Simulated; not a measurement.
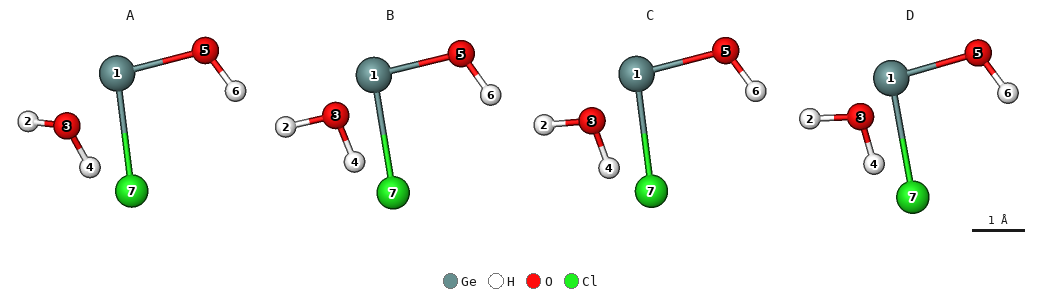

4 geometries from one relaxation of GeH3O2Cl, in shuffled order. The picture is a ball-and-stick view, seen from a free direction.

The run was meant to prepare an end point of a later path (reaction) calculation, from a guessed geometry; whether the relaxed structure still is that end point isn't judged here.

Computed with RKS PBE-D4/def2-SVP. Settings: no spin polarisation; force threshold 0.03 eV/Å; at most 50 steps.

Q: Order the frames from highest to lowest energy.

A: A, C, B, D. They are steps 0, 1, 3, 10, at +5.55 kcal/mol, +4.30 kcal/mol, +1.46 kcal/mol relative to the last. After 10 geometry steps the energy has fallen by 5.55 kcal/mol. Largest force component: 0.75 eV/Å at the start, 0.022 eV/Å at the end. The atom that moves furthest after the best rigid fit is O3 (0.51 Å). By element the largest moves are O 0.51 Å, H 0.33 Å, Ge 0.15 Å, Cl 0.12 Å. Among the contacts that change: Ge1–O3 2.953 → 2.361 Å, Ge1–Cl7 2.287 → 2.338 Å, H2–O3 0.991 → 0.979 Å, Ge1–O5 1.793 → 1.802 Å. Bond angles that change, for instance: H2–O3–H4 100.1° → 103.8°.

Limits of the set-up: the start holds two separate molecules, 2.5 Å apart at their closest, whose relative position is a soft coordinate.

Timing: the PBE-D4/def2-SVP relaxation behind this (7 atoms in its input) needed 12 s of wall time on 2 threads of AMD EPYC 7R43 (Zen 3), with a peak memory of 0.16 GiB. The command was `dft run input.yaml --threads 2 --pin off --max-ram 3072MiB --backend cpu --events-out ev --progress --plain --runs-dir out`. The host was shared with other jobs. The program was a development build.
